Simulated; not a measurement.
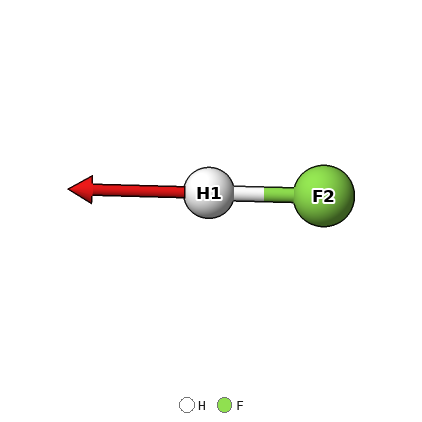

The arrows show one normal mode. Harmonic vibrations computed with RKS PBE0-D4/def2-TZVP at a stationary point of the same level.

### Describe the motion.

Mostly F–H stretching.

### Estimate its harmonic wavenumber.

4153 cm⁻¹; it is mode 1 of 1 counted from the lowest.

A run of the PBE0-D4/def2-TZVP vibrational analysis behind this (2 atoms in its input) took 0.4 s (wall time) on 4 threads of AMD EPYC 9R45. The host was shared with other jobs. The program was a development build.
